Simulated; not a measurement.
# Molecular dynamics, with input and output: Th$_{12}$H$_{2}$N (part 4 of 5)

The same run, continued: Th$_{12}$H$_{2}$N (slab, 15 atoms in the cell); DFT PBEsol, scalar-relativistic, plane waves, PAW, no spin polarisation; cutoff 420 eV, 2×2×1 k-mesh, Fermi–Dirac smearing of 0.15 eV. The input holds or restrains some coordinates. It belongs to a series of runs on one base structure; here: dynamics from the start.

Geometry of the input (Å; fractional positions):
```
7.1842  0.0000  0.0000
3.5921  6.2217  0.0000
0.0000  0.0000  18.8659
Th 0.1667  0.1667  0.0530
Th 0.6667  0.1667  0.0530
Th 0.1667  0.6667  0.0530
Th 0.6667  0.6667  0.0530
Th -0.1667  0.3333  0.2085
Th 0.3333  0.3333  0.2085
Th -0.1667  0.8333  0.2085
Th 0.3333  0.8333  0.2085
Th 0.0000  0.0000  0.3639
Th 0.5000  0.0000  0.3639
Th -0.0000  0.5000  0.3639
Th 0.5000  0.5000  0.3639
N  0.8467  0.8275  0.5727
H  0.7393  0.8201  0.6045
H  0.9541  0.8350  0.6045
```

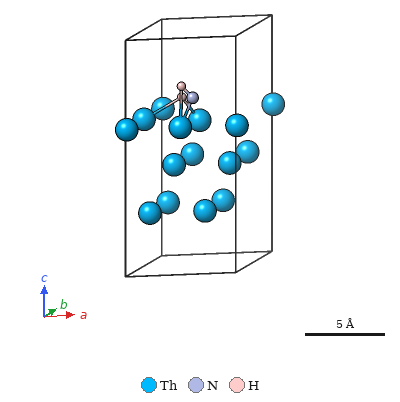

The geometry at step 211 of the log (ball-and-stick view of the cell of the calculation, with the vacuum cut short, seen slightly off an axis).

## Trajectory as extended XYZ, continued
```
15
Lattice="7.1842 0.0000 0.0000 3.5921 6.2217 0.0000 0.0000 0.0000 18.8659" Properties=species:S:1:pos:R:3:forces:R:3 step=151 time_fs=113.2 energy=-157076.86822 temperature=2714.4
Th    1.7961    1.0370    1.0000   -0.0031   0.0094   0.5825
Th    5.3882    1.0370    1.0000   -0.0121   0.0359   0.4560
Th    3.5921    4.1478    1.0000    0.0196  -0.0290   0.4934
Th    7.1842    4.1478    1.0000   -0.0317   0.0131   0.4858
Th    0.0047    2.0721    3.9047    0.1006  -0.0486  -0.3364
Th    3.5874    2.0695    3.9246   -0.1001  -0.1030  -0.5357
Th    1.7949    5.1845    3.9231    0.1407  -0.0338  -0.3191
Th    5.3889    5.1907    3.9151   -0.0189   0.1054  -0.3267
Th    0.0580    0.0649    6.7998   -0.8071  -0.4767  -0.1410
Th    3.5892    0.0133    6.7692   -0.1873   0.2980   0.2438
Th    1.7974    3.0480    6.8124    0.0716   0.6452   0.4180
Th    5.4092    3.1058    6.6848   -0.4234   0.1035  -0.2765
N     8.6117    5.1829    7.9863    1.3376  -0.9228   0.4690
H     9.0089    4.7114    8.8439   -0.3005   0.5140  -0.2253
H    10.1672    2.5655    8.8482    0.2141  -0.1108  -0.9877
15
Lattice="7.1842 0.0000 0.0000 3.5921 6.2217 0.0000 0.0000 0.0000 18.8659" Properties=species:S:1:pos:R:3:forces:R:3 step=159 time_fs=119.2 energy=-157076.06307 temperature=2149.1
Th    1.7961    1.0370    1.0000    0.0167   0.0117   0.5587
Th    5.3882    1.0370    1.0000   -0.0343   0.0091   0.4628
Th    3.5921    4.1478    1.0000    0.0135  -0.0268   0.4783
Th    7.1842    4.1478    1.0000   -0.0347   0.0251   0.4853
Th    0.0062    2.0714    3.8990    0.0679  -0.0244  -0.2694
Th    3.5859    2.0682    3.9213   -0.0865  -0.0571  -0.6213
Th    1.7949    5.1846    3.9201    0.1912  -0.0824  -0.3723
Th    5.3892    5.1924    3.9115   -0.0634   0.0784  -0.3982
Th    0.0715    0.0787    6.7857   -0.8620  -0.3423  -0.0167
Th    3.5876    0.0161    6.7575   -0.5149   0.5508   0.1839
Th    1.7961    3.0250    6.7999   -0.1675   0.8335   0.7577
Th    5.4153    3.1043    6.6622   -0.2063   0.1339  -0.5125
N     8.4115    5.3411    8.1476    2.3261  -1.6987   0.1703
H     9.1267    4.7984    8.7205   -0.6838   0.5897   0.2872
H     9.5955    2.0895    9.0157    0.0379  -0.0004  -1.1937
15
Lattice="7.1842 0.0000 0.0000 3.5921 6.2217 0.0000 0.0000 0.0000 18.8659" Properties=species:S:1:pos:R:3:forces:R:3 step=166 time_fs=124.5 energy=-157075.91770 temperature=2047.0
Th    1.7961    1.0370    1.0000    0.0126   0.0134   0.5487
Th    5.3882    1.0370    1.0000   -0.0457  -0.0093   0.4683
Th    3.5921    4.1478    1.0000    0.0168  -0.0277   0.4679
Th    7.1842    4.1478    1.0000   -0.0227   0.0379   0.4848
Th    0.0075    2.0707    3.8937    0.0249  -0.0145  -0.2645
Th    3.5846    2.0671    3.9176   -0.0730   0.0141  -0.6659
Th    1.7951    5.1846    3.9170    0.1991  -0.1186  -0.4058
Th    5.3893    5.1939    3.9079   -0.0959   0.0590  -0.4556
Th    0.0823    0.0904    6.7734   -0.6587  -0.1518   0.3287
Th    3.5856    0.0191    6.7474   -0.5026   0.4725   0.2922
Th    1.7947    3.0058    6.7899   -0.2505   0.9180   0.6689
Th    5.4205    3.1031    6.6418   -0.1280   0.1183  -0.5921
N     8.2784    5.4494    8.2887    1.4871  -1.0469  -0.7240
H     9.0891    4.9982    8.7337    0.1189  -0.0811   1.0134
H     9.1075    1.6665    8.8312   -0.0824  -0.1834  -1.1650
15
Lattice="7.1842 0.0000 0.0000 3.5921 6.2217 0.0000 0.0000 0.0000 18.8659" Properties=species:S:1:pos:R:3:forces:R:3 step=174 time_fs=130.5 energy=-157076.33602 temperature=2335.5
Th    1.7961    1.0370    1.0000    0.0061   0.0107   0.5421
Th    5.3882    1.0370    1.0000   -0.0479  -0.0204   0.4867
Th    3.5921    4.1478    1.0000    0.0145  -0.0320   0.4718
Th    7.1842    4.1478    1.0000    0.0133   0.0516   0.4686
Th    0.0091    2.0700    3.8872    0.0130   0.0526  -0.3297
Th    3.5829    2.0658    3.9125   -0.0614   0.0951  -0.6549
Th    1.7957    5.1844    3.9129    0.1964  -0.1195  -0.3973
Th    5.3893    5.1957    3.9032   -0.0810   0.0018  -0.5389
Th    0.0936    0.1036    6.7599   -1.1709  -0.6330  -0.0805
Th    3.5827    0.0232    6.7364   -0.0152  -0.0322   0.7810
Th    1.7929    2.9853    6.7794   -0.2566   0.9209   0.5080
Th    5.4262    3.1019    6.6177   -0.1429   0.0951  -0.5323
N     8.1652    5.5463    8.4357    2.1135  -1.0534  -0.4942
H     9.0067    5.2501    9.0156   -1.0759   0.3206   0.0101
H     8.5285    1.1289    8.2574    0.4951   0.3421  -0.2405
15
Lattice="7.1842 0.0000 0.0000 3.5921 6.2217 0.0000 0.0000 0.0000 18.8659" Properties=species:S:1:pos:R:3:forces:R:3 step=181 time_fs=135.8 energy=-157074.79836 temperature=1265.7
Th    1.7961    1.0370    1.0000    0.0129   0.0027   0.5344
Th    5.3882    1.0370    1.0000   -0.0523  -0.0275   0.4903
Th    3.5921    4.1478    1.0000   -0.0040  -0.0343   0.4709
Th    7.1842    4.1478    1.0000    0.0142   0.0457   0.4386
Th    0.0105    2.0694    3.8812    0.0032   0.1386  -0.4213
Th    3.5814    2.0648    3.9072   -0.0469   0.1099  -0.6596
Th    1.7964    5.1841    3.9088    0.2676  -0.0812  -0.2930
Th    5.3892    5.1973    3.8983   -0.0278  -0.0505  -0.5954
Th    0.1015    0.1138    6.7472   -5.4470  -3.8319  -4.2953
Th    3.5801    0.0267    6.7277    0.5491  -0.5138   1.5154
Th    1.7909    2.9684    6.7709   -0.2471   0.8323   0.5165
Th    5.4310    3.1010    6.5959   -0.1218   0.1021  -0.4489
N     8.1011    5.6127    8.5492    0.6094  -0.2439  -1.8403
H     8.7464    5.5150    9.3402   -0.1696  -0.0501   0.3813
H     8.2998    0.8634    7.8368    4.6600   3.6017   4.2064
15
Lattice="7.1842 0.0000 0.0000 3.5921 6.2217 0.0000 0.0000 0.0000 18.8659" Properties=species:S:1:pos:R:3:forces:R:3 step=189 time_fs=141.8 energy=-157076.07140 temperature=2154.2
Th    1.7961    1.0370    1.0000    0.0290  -0.0022   0.5070
Th    5.3882    1.0370    1.0000   -0.0387  -0.0245   0.4556
Th    3.5921    4.1478    1.0000   -0.0035  -0.0151   0.4480
Th    7.1842    4.1478    1.0000   -0.0051   0.0434   0.4531
Th    0.0121    2.0689    3.8737   -0.0634   0.0680  -0.4715
Th    3.5796    2.0637    3.9002    0.0233   0.0779  -0.7068
Th    1.7976    5.1837    3.9037    0.2064  -0.1637  -0.3820
Th    5.3890    5.1991    3.8920   -0.0499  -0.0179  -0.5402
Th    0.1051    0.1218    6.7289   -0.6561  -0.2906   0.6306
Th    3.5779    0.0301    6.7200    0.8514  -0.5875   2.4784
Th    1.7884    2.9505    6.7618   -0.1592   1.6375   0.1293
Th    5.4363    3.1002    6.5704   -0.1027   0.0858  -0.3775
N     8.0489    5.6821    8.6464    0.4574   0.3298  -0.7419
H     8.3006    5.8111    9.6851   -0.3795  -0.3677  -1.6000
H     9.0401    1.3142    8.2077   -0.1096  -0.7731  -0.2822
15
Lattice="7.1842 0.0000 0.0000 3.5921 6.2217 0.0000 0.0000 0.0000 18.8659" Properties=species:S:1:pos:R:3:forces:R:3 step=196 time_fs=147.0 energy=-157075.48173 temperature=1740.0
Th    1.7961    1.0370    1.0000    0.0348  -0.0007   0.4655
Th    5.3882    1.0370    1.0000   -0.0315  -0.0060   0.4309
Th    3.5921    4.1478    1.0000    0.0065  -0.0254   0.4380
Th    7.1842    4.1478    1.0000   -0.0424   0.0270   0.4321
Th    0.0135    2.0686    3.8665   -0.0432   0.0855  -0.5240
Th    3.5780    2.0629    3.8933    0.0242   0.0164  -0.6774
Th    1.7988    5.1831    3.8988    0.2205  -0.1470  -0.2334
Th    5.3888    5.2007    3.8858    0.0031  -0.0161  -0.5480
Th    0.1069    0.1280    6.7132   -0.7211  -0.3364   0.3814
Th    3.5769    0.0323    6.7162    0.8911  -0.4241   2.9754
Th    1.7860    2.9365    6.7541   -0.1044   0.8909   0.6291
Th    5.4408    3.0995    6.5476   -0.1914   0.1057  -0.1238
N     8.0114    5.7473    8.7066   -0.3202   0.1013  -2.8255
H     7.8274    5.9912    9.6881    0.2703  -0.1647   0.1225
H     9.7872    1.6384    8.5252    0.0036  -0.1065  -0.9428
15
Lattice="7.1842 0.0000 0.0000 3.5921 6.2217 0.0000 0.0000 0.0000 18.8659" Properties=species:S:1:pos:R:3:forces:R:3 step=204 time_fs=153.0 energy=-157075.14586 temperature=1503.9
Th    1.7961    1.0370    1.0000    0.0088  -0.0008   0.4468
Th    5.3882    1.0370    1.0000   -0.0196   0.0392   0.4230
Th    3.5921    4.1478    1.0000    0.0375  -0.0364   0.4249
Th    7.1842    4.1478    1.0000   -0.0470   0.0188   0.3951
Th    0.0150    2.0683    3.8576   -0.0058   0.0743  -0.6055
Th    3.5763    2.0621    3.8844   -0.0054   0.0200  -0.6173
Th    1.8006    5.1822    3.8929    0.1987  -0.1654  -0.0387
Th    5.3886    5.2024    3.8779    0.0422   0.0047  -0.6102
Th    0.1079    0.1346    6.6957   -0.7320  -0.4254   0.1417
Th    3.5771    0.0343    6.7160    1.0407  -0.2052   2.7554
Th    1.7831    2.9219    6.7462    0.3090   0.7926   0.6396
Th    5.4456    3.0989    6.5215   -0.5692  -0.0248   0.5043
N     7.9589    5.8260    8.7222   -0.8806  -0.0112  -1.9741
H     7.4090    6.1066    9.5773    0.8275  -0.3329  -0.3800
H    10.6284    1.9651    8.5809   -0.2048   0.2523  -1.5049
15
Lattice="7.1842 0.0000 0.0000 3.5921 6.2217 0.0000 0.0000 0.0000 18.8659" Properties=species:S:1:pos:R:3:forces:R:3 step=211 time_fs=158.2 energy=-157075.37954 temperature=1665.3
Th    1.7961    1.0370    1.0000   -0.0063  -0.0052   0.4153
Th    5.3882    1.0370    1.0000   -0.0190   0.0518   0.4225
Th    3.5921    4.1478    1.0000    0.0500  -0.0319   0.4135
Th    7.1842    4.1478    1.0000   -0.0317   0.0174   0.3749
Th    0.0162    2.0681    3.8491    0.0055   0.0814  -0.6674
Th    3.5748    2.0613    3.8759   -0.0423   0.0058  -0.6167
Th    1.8024    5.1812    3.8876    0.1660  -0.1998   0.0530
Th    5.3885    5.2039    3.8703    0.0857   0.0338  -0.6316
Th    0.1080    0.1399    6.6806   -0.6727  -0.3991   0.0728
Th    3.5786    0.0358    6.7192    1.1108  -0.1352   1.9487
Th    1.7809    2.9101    6.7400    0.4566   0.9861   0.3563
Th    5.4492    3.0983    6.4992   -0.4113   0.0825   0.3580
N     7.8993    5.8937    8.6919   -0.2743  -0.4206  -2.1774
H     7.2167    6.1338    9.4269    0.2704  -0.0463   0.5460
H    11.3057    2.3104    8.2272   -0.6875  -0.0209  -0.8678
15
Lattice="7.1842 0.0000 0.0000 3.5921 6.2217 0.0000 0.0000 0.0000 18.8659" Properties=species:S:1:pos:R:3:forces:R:3 step=219 time_fs=164.2 energy=-157074.02760 temperature=722.8
Th    1.7961    1.0370    1.0000   -0.0069  -0.0039   0.3519
Th    5.3882    1.0370    1.0000   -0.0075   0.0373   0.4016
Th    3.5921    4.1478    1.0000    0.0481  -0.0288   0.3977
Th    7.1842    4.1478    1.0000   -0.0043   0.0287   0.3502
Th    0.0177    2.0681    3.8384   -0.0137   0.1590  -0.6496
Th    3.5729    2.0605    3.8652   -0.0999  -0.0560  -0.6003
Th    1.8047    5.1798    3.8817    0.1648  -0.1816   0.0649
Th    5.3884    5.2057    3.8607    0.1399   0.0221  -0.6137
Th    0.1070    0.1454    6.6635   -0.6138  -0.3852   0.0035
Th    3.5817    0.0373    6.7253    0.5114  -0.1517   0.0647
Th    1.7790    2.8980    6.7335    0.2742   1.0009   0.1244
Th    5.4534    3.0982    6.4731    3.1780   2.0312  -4.6851
N     7.8221    5.9629    8.6141    0.1307  -0.3792  -0.2066
H     7.1369    6.1327    9.3709    0.3392  -0.1132   0.4114
H    11.7122    2.6057    7.7855   -4.0401  -1.9798   4.5849
15
Lattice="7.1842 0.0000 0.0000 3.5921 6.2217 0.0000 0.0000 0.0000 18.8659" Properties=species:S:1:pos:R:3:forces:R:3 step=227 time_fs=170.2 energy=-157075.28479 temperature=1600.0
Th    1.7961    1.0370    1.0000   -0.0233  -0.0065   0.3503
Th    5.3882    1.0370    1.0000   -0.0005   0.0469   0.3659
Th    3.5921    4.1478    1.0000    0.0375  -0.0235   0.3570
Th    7.1842    4.1478    1.0000   -0.0206   0.0130   0.3273
Th    0.0192    2.0682    3.8268   -0.0094   0.0952  -0.7043
Th    3.5710    2.0595    3.8537    0.0003  -0.0146  -0.5434
Th    1.8072    5.1781    3.8759    0.1096  -0.1731   0.0747
Th    5.3886    5.2075    3.8502    0.1135   0.0248  -0.6100
Th    0.1052    0.1503    6.6463   -0.6471  -0.4326  -0.0134
Th    3.5855    0.0386    6.7315   -0.3371   0.4394  -2.4327
Th    1.7776    2.8873    6.7272    0.4949   0.9956   0.2306
Th    5.4605    3.1001    6.4428   -0.6625   0.0291   0.6348
N     7.7470    6.0215    8.5351    0.5422  -1.0208   3.5004
H     7.2021    6.0871    9.4334    0.8114  -0.0638  -0.4125
H    11.1301    2.4478    8.2785   -0.4089   0.0909  -1.1246
15
Lattice="7.1842 0.0000 0.0000 3.5921 6.2217 0.0000 0.0000 0.0000 18.8659" Properties=species:S:1:pos:R:3:forces:R:3 step=234 time_fs=175.5 energy=-157074.95743 temperature=1371.6
Th    1.7961    1.0370    1.0000   -0.0181  -0.0077   0.3271
Th    5.3882    1.0370    1.0000   -0.0002   0.0258   0.3191
Th    3.5921    4.1478    1.0000    0.0253  -0.0194   0.3199
Th    7.1842    4.1478    1.0000   -0.0267   0.0225   0.3076
Th    0.0204    2.0685    3.8157    0.0019   0.1007  -0.6683
Th    3.5693    2.0587    3.8430    0.0753  -0.0289  -0.5283
Th    1.8096    5.1764    3.8709    0.0951  -0.1226   0.0282
Th    5.3889    5.2091    3.8402    0.1000  -0.0115  -0.5567
Th    0.1028    0.1541    6.6313   -0.6447  -0.4832  -0.0049
Th    3.5886    0.0402    6.7342   -0.8224   0.5759  -3.2570
Th    1.7770    2.8793    6.7219    0.1466   0.9941   0.2686
Th    5.4665    3.1021    6.4163   -0.6345   0.1060   0.5580
N     7.6967    6.0524    8.5236    1.6433  -1.2966   3.2072
H     7.4072    6.0399    9.4900    0.0929   0.0769   0.8896
H    10.4042    2.2765    8.5578   -0.0339   0.0681  -1.2102
15
Lattice="7.1842 0.0000 0.0000 3.5921 6.2217 0.0000 0.0000 0.0000 18.8659" Properties=species:S:1:pos:R:3:forces:R:3 step=242 time_fs=181.5 energy=-157075.08406 temperature=1460.3
Th    1.7961    1.0370    1.0000    0.0071  -0.0173   0.2871
Th    5.3882    1.0370    1.0000   -0.0171  -0.0292   0.2802
Th    3.5921    4.1478    1.0000    0.0170  -0.0066   0.2721
Th    7.1842    4.1478    1.0000   -0.0201   0.0480   0.2927
Th    0.0219    2.0690    3.8022   -0.0265   0.1133  -0.6142
Th    3.5674    2.0577    3.8299    0.1334  -0.0632  -0.6168
Th    1.8124    5.1743    3.8652    0.0738  -0.1186  -0.0581
Th    5.3893    5.2110    3.8281    0.0732  -0.0046  -0.5195
Th    0.0991    0.1577    6.6142   -0.5530  -0.3730   0.1518
Th    3.5910    0.0429    6.7330   -0.4895   0.1818  -1.1988
Th    1.7764    2.8715    6.7162   -0.4026   1.4125  -0.5042
Th    5.4724    3.1045    6.3868   -0.3229   0.1798   0.1722
N     7.6720    6.0590    8.5924    1.3290  -0.9027   2.9339
H     7.7224    6.0090    9.6452   -0.0603   0.1298  -1.0233
H     9.5710    2.0847    8.5303    0.2585  -0.5498   0.1449
15
Lattice="7.1842 0.0000 0.0000 3.5921 6.2217 0.0000 0.0000 0.0000 18.8659" Properties=species:S:1:pos:R:3:forces:R:3 step=249 time_fs=186.8 energy=-157075.34973 temperature=1647.1
Th    1.7961    1.0370    1.0000    0.0138  -0.0185   0.2475
Th    5.3882    1.0370    1.0000   -0.0276  -0.0618   0.2522
Th    3.5921    4.1478    1.0000    0.0135  -0.0038   0.2385
Th    7.1842    4.1478    1.0000    0.0148   0.0673   0.2703
Th    0.0231    2.0695    3.7895   -0.1020   0.0791  -0.6774
Th    3.5660    2.0568    3.8178    0.0980  -0.0183  -0.6109
Th    1.8150    5.1724    3.8601    0.0420  -0.1437  -0.1418
Th    5.3898    5.2126    3.8168    0.0392   0.0456  -0.5143
Th    0.0953    0.1605    6.5994   -0.3607  -0.2188   0.6359
Th    3.5925    0.0454    6.7305    0.1558  -0.2769   1.1817
Th    1.7754    2.8664    6.7107    0.0070   1.5600  -0.3113
Th    5.4772    3.1068    6.3612   -0.2029   0.1186   0.1998
N     7.6764    6.0467    8.7013    0.6099  -0.3042  -1.3491
H     7.9974    6.0105    9.6623   -0.0208  -0.0005   0.5897
H     8.8885    1.7741    8.4976   -0.2801  -0.8242  -0.0110
15
Lattice="7.1842 0.0000 0.0000 3.5921 6.2217 0.0000 0.0000 0.0000 18.8659" Properties=species:S:1:pos:R:3:forces:R:3 step=257 time_fs=192.8 energy=-157075.48557 temperature=1740.1
Th    1.7961    1.0370    1.0000    0.0044  -0.0183   0.1925
Th    5.3882    1.0370    1.0000   -0.0348  -0.0531   0.2374
Th    3.5921    4.1478    1.0000    0.0052  -0.0194   0.2170
Th    7.1842    4.1478    1.0000    0.0559   0.0781   0.2315
Th    0.0244    2.0702    3.7741   -0.0648   0.1490  -0.7073
Th    3.5644    2.0556    3.8030    0.0558   0.0107  -0.5042
Th    1.8179    5.1699    3.8541    0.0158  -0.0745  -0.0844
Th    5.3905    5.2145    3.8032    0.0827   0.0432  -0.5553
Th    0.0903    0.1632    6.5834   -0.7366  -0.8495   0.4777
Th    3.5944    0.0479    6.7292    0.6006  -0.5737   2.4573
Th    1.7743    2.8626    6.7041   -0.1188   0.6850   0.7037
Th    5.4823    3.1096    6.3323   -0.2434   0.1222   0.3746
N     7.7003    6.0250    8.8075    0.5938  -0.0191  -2.0508
H     8.2401    6.0184    9.6984   -0.4921   0.0027  -0.3334
H     8.0516    1.2057    8.4127    0.2765   0.5169  -0.6563
15
Lattice="7.1842 0.0000 0.0000 3.5921 6.2217 0.0000 0.0000 0.0000 18.8659" Properties=species:S:1:pos:R:3:forces:R:3 step=264 time_fs=198.0 energy=-157074.46333 temperature=1025.9
Th    1.7961    1.0370    1.0000    0.0138  -0.0324   0.1336
Th    5.3882    1.0370    1.0000   -0.0540  -0.0275   0.1921
Th    3.5921    4.1478    1.0000    0.0115  -0.0285   0.1809
Th    7.1842    4.1478    1.0000    0.0436   0.0869   0.1926
Th    0.0254    2.0711    3.7598   -0.0464   0.1869  -0.7281
Th    3.5632    2.0547    3.7895    0.0561  -0.0014  -0.4353
Th    1.8206    5.1677    3.8488    0.0034  -0.0855   0.0811
Th    5.3911    5.2162    3.7906    0.0807   0.0958  -0.5364
Th    0.0850    0.1645    6.5697   -0.8852  -2.0424  -2.2820
Th    3.5968    0.0494    6.7309    0.7977  -0.6897   2.7465
Th    1.7733    2.8602    6.6991   -0.1419   0.7770   0.3466
Th    5.4865    3.1122    6.3074   -0.2736   0.0662   0.4780
N     7.7311    6.0050    8.8579    0.1471   0.0605  -2.9740
H     8.3529    6.0279    9.6812   -0.2669   0.0033   0.0285
H     7.3828    0.8416    8.2691    0.5142   1.6309   2.5759
15
Lattice="7.1842 0.0000 0.0000 3.5921 6.2217 0.0000 0.0000 0.0000 18.8659" Properties=species:S:1:pos:R:3:forces:R:3 step=272 time_fs=204.0 energy=-157074.60325 temperature=1121.1
Th    1.7961    1.0370    1.0000    0.0082  -0.0661   0.0860
Th    5.3882    1.0370    1.0000   -0.0429  -0.0264   0.1630
Th    3.5921    4.1478    1.0000    0.0280  -0.0187   0.1446
Th    7.1842    4.1478    1.0000    0.0154   0.0945   0.1628
Th    0.0265    2.0722    3.7424   -0.0360   0.1270  -0.6209
Th    3.5618    2.0536    3.7734    0.1022  -0.0015  -0.3847
Th    1.8236    5.1650    3.8429   -0.0747  -0.1063   0.1031
Th    5.3919    5.2183    3.7754    0.0511   0.1389  -0.4735
Th    0.0779    0.1635    6.5519   -0.5914  -0.8484   0.7563
Th    3.6007    0.0502    6.7368    0.8544  -0.7051   2.7945
Th    1.7718    2.8586    6.6938   -0.0430   1.0247   0.2008
Th    5.4909    3.1153    6.2797   -0.2761   0.0052   0.7883
N     7.7702    5.9834    8.8477   -0.4117  -0.0559  -3.3760
H     8.3862    6.0384    9.6589    0.0673   0.0452   0.3591
H     6.7673    0.8517    8.6446    0.3493   0.3929  -0.7034
```

The PBEsol dynamics run behind this (15 atoms in its input) took 45 min on 2 threads of Intel Xeon Platinum 8488C (Sapphire Rapids), with a peak memory of 1.8 GiB. The command was `dft run input.yaml --threads 2 --pin off --max-ram 5120MiB --backend cpu --events-out ev --progress --plain --runs-dir out`. The host was shared, so the time is rough. The program was a development build.
